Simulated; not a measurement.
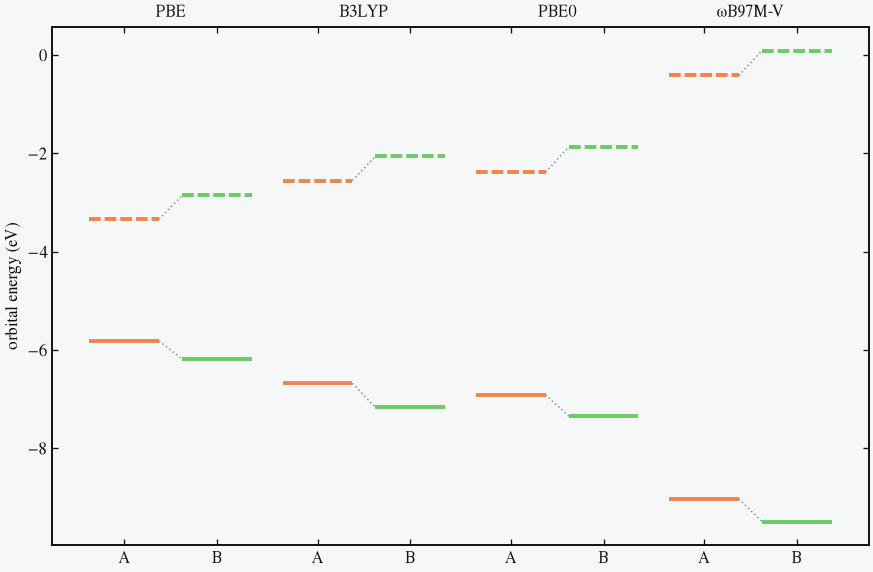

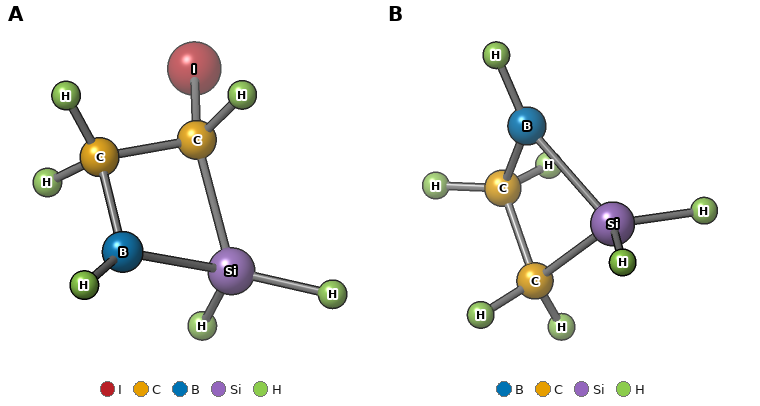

One change: A, C₂H₆BISi (SMILES I[C@H]1CB[SiH2]1), becomes B, C₂H₇BSi (SMILES B1CC[SiH2]1). I on C is replaced by H. HOMO (solid) and LUMO (dashed) computed in def2-TZVPP at PBE0-D4/def2-TZVP geometries, both minima by their frequencies, gas phase. Empty levels above zero depend strongly on the basis.

What does the change do to HOMO and LUMO?

Answer. PBE: the HOMO falls by 0.37 eV, the LUMO rises by 0.48 eV, and the separation goes from 2.48 to 3.33 eV. B3LYP: the HOMO falls by 0.49 eV, the LUMO rises by 0.50 eV, and the separation goes from 4.12 to 5.11 eV. PBE0: the HOMO falls by 0.44 eV, the LUMO rises by 0.52 eV, and the separation goes from 4.53 to 5.48 eV. ωB97M-V: the HOMO falls by 0.46 eV, the LUMO rises by 0.51 eV, and the separation goes from 8.61 to 9.58 eV.

Do the functionals agree on the effect?

Answer. They agree on the direction for both levels; the HOMO shift lies between −0.49 and −0.37 eV and the LUMO shift between 0.48 and 0.52 eV, while the separations themselves differ by up to 6.3 eV between functionals.

Caveats: core potentials past krypton; spin-orbit coupling is left out, and with I it can shift these values.
